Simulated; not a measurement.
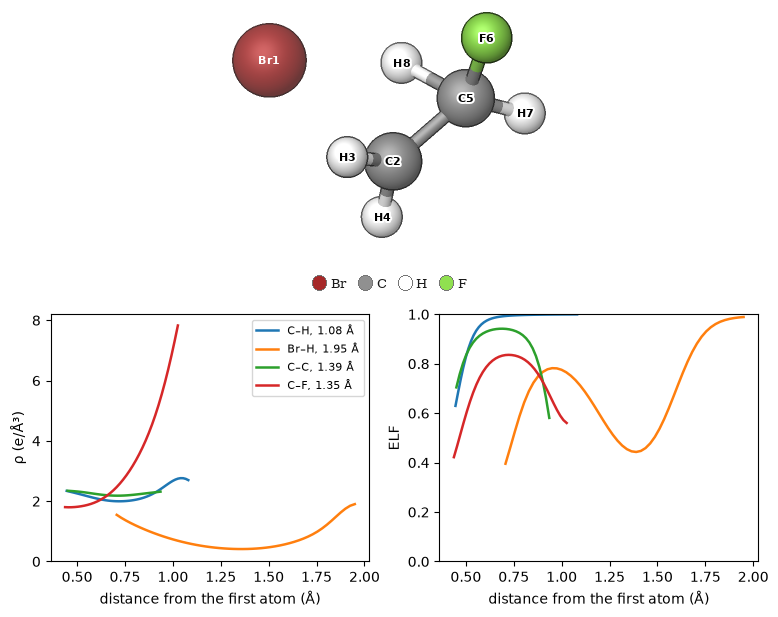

Figure 1: Br···C$_{2}$H$_{4}$F. Electron density and ELF along straight lines between neighbouring atoms. The curves leave out the atomic cores. The structure is drawn too.

A transition-state structure; geometry: PBE0-D4/def2-TZVP.

Level of theory: RKS PBE0-D4/def2-TZVPP.

Input

```
crystal:
  periodic: [false, false, false]
  atoms:
    - {symbol: Br, position_ang: [0.142774, -2.324366, -0.618915]}
    - {symbol: C, position_ang: [-0.448644, 0.303746, -0.561976]}
    - {symbol: H, position_ang: [0.023478, 0.434302, -1.527019]}
    - {symbol: H, position_ang: [-1.485086, 0.000223, -0.528702]}
    - {symbol: C, position_ang: [0.239070, 0.529959, 0.619572]}
    - {symbol: F, position_ang: [1.464618, 1.081966, 0.555994]}
    - {symbol: H, position_ang: [-0.274484, 0.715318, 1.559012]}
    - {symbol: H, position_ang: [0.338375, -0.741147, 0.501933]}
basis:
  gaussian: {orbitals: def2-TZVPP}
hamiltonian: {xc: pbe0, dispersion: d4}
output: {orbitals: {seedname: orbitals}}
```

Command:

```sh
dft run in.yaml --threads 4 --pin off --events-out ev --progress --plain --max-ram 9574MiB
```

What can be read from the curves?

C–H (1.08 Å): the density is about 2.2 e/Å³ at the midpoint; the ELF climbs to about 1 towards the hydrogen, as it does in any bond to H (an ordinary covalent bond to hydrogen).
Br1···H8 (1.95 Å): the density falls to about 0.41 e/Å³ on the way; the ELF climbs to about 0.95 towards the hydrogen.
C–C (1.39 Å): ρ is about 2.2 e/Å³ halfway; the ELF peaks at about 0.95 between the atoms (a covalent bond).
C–F (1.35 Å): ρ at the midpoint is about 2.3 e/Å³, with its minimum of 1.8 e/Å³ about 0.5 Å from C; the ELF peaks at about 0.85 between the atoms: a polar covalent bond.

Time and hardware: the PBE0-D4/def2-TZVPP run behind this (8 atoms in its input) needed 2 s (wall time) on 4 threads of Arm Neoverse V1. The host was shared with other jobs. The program was a development build.
